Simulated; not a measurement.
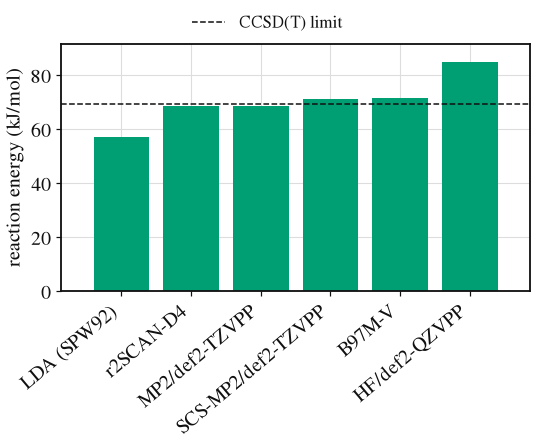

Electronic reaction energy of CH₆AlClOSi ([CH3][Al]([Cl])[O][SiH3]) + CH₅N (CN) → C₂H₇AlClN (C[NH][Al]([CH3])[Cl]) + SiH₄O (O[SiH3]) (SMILES in brackets) at several levels (functionals in def2-TZVPP unless a basis is named), isolated molecules at PBE0-D4 triple-zeta geometries, minima by their frequencies, no zero-point or thermal terms. The line is frozen-core CCSD(T) at the basis limit (MP2 extrapolated from triple and quadruple zeta, plus CCSD(T) less MP2 in a smaller set). The distance of MP2/def2-TZVPP and SCS-MP2/def2-TZVPP to the limit includes basis error.

Which level comes closest to the line (CCSD(T) limit), and which misses most?

Answer. Closest MP2/def2-TZVPP (68.7 kJ/mol), against 69.5 kJ/mol; farthest HF/def2-QZVPP (84.8 kJ/mol).

Give the values.

Answer.
| level | kJ/mol | less CCSD(T) limit |
| --- | --- | --- |
| LDA (SPW92) | 57.1 | −12.4 |
| r2SCAN-D4 | 68.6 | −0.9 |
| MP2/def2-TZVPP | 68.7 | −0.7 |
| SCS-MP2/def2-TZVPP | 71.3 | 1.8 |
| B97M-V | 71.6 | 2.1 |
| HF/def2-QZVPP | 84.8 | 15.4 |
| CCSD(T) limit | 69.5 | 0.0 |

Known limits of this run: one conformer of each flexible molecule.
